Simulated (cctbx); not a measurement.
# Structure factors of ScPt₃: free atoms against the crystal

ScPt₃ (space group Pm3̄m, No. 221), with a = 4.006 Å. Static structure factors of the conventional cell, from a PBE density from GPAW (a 450 eV cutoff and 6 × 6 × 6 k-points), are set against those of free spherical atoms at the same places. The geometry is the one relaxed with PBE. The right panel gives the relative changes of the structure factors for X-rays and for electrons, without the weakest reflections.

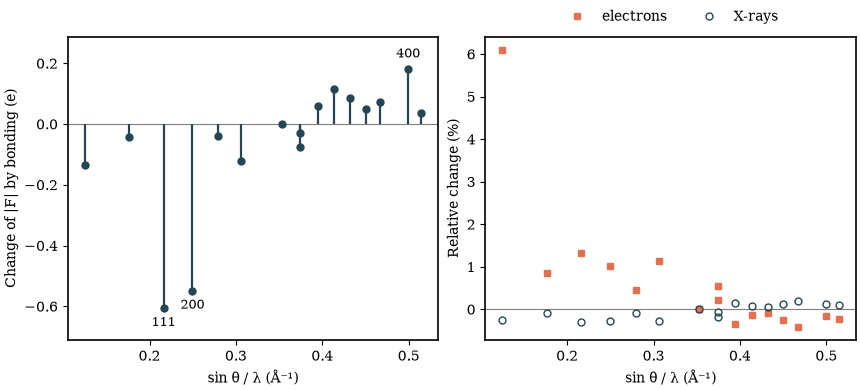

Among the reflections shown the largest change is on 111: |F| goes from 209.46 to 208.85 e, a change of −0.3 %. Past 0.35 Å⁻¹ no reflection shown changes by more than 0.19 e. The outer electrons, which bonding moves, are spread out in space, so they scatter to low angles; the compact cores rule the rest. Electrons feel the nuclei and the electrons together, and at low angles the two nearly cancel, so the same change of density weighs more: for electrons the structure factor of 100 changes by 6.1 %, for X-rays by −0.2 %.

```
reflection  d (Å)  free atoms (e)  crystal (e)  change (e)
       100  4.006           54.76        54.62      −0.136
       110  2.833           52.35        52.31      −0.041
       111  2.313          209.46       208.85      −0.606
       200  2.003          200.64       200.09      −0.549
       210  1.792           47.12        47.08      −0.040
       211  1.635           45.84        45.72      −0.123
       220  1.416          175.79       175.79       0.000
       221  1.335           42.73        42.70      −0.031
```

Whether ScPt₃ takes this structure at room conditions isn't tested here.

Values given without a source come from calculations.

Measured cost of this study's runs, whether or not they are used above (ScPt3), on shared hosts:

| program | run | level | atoms | k-mesh | cutoff | hardware | wall time |
| --- | --- | --- | --- | --- | --- | --- | --- |
| GPAW | SCF and density | PBE | 4 | 6×6×6 | 450 eV | 4 MPI ranks of Arm Neoverse N1 | 17 s |
| cctbx | structure factors | – | – | – | – | 1 thread of Arm Neoverse N1 | 0.44 s |

Each time is that of one step. Some steps read the files of earlier runs, which need not all be listed here.
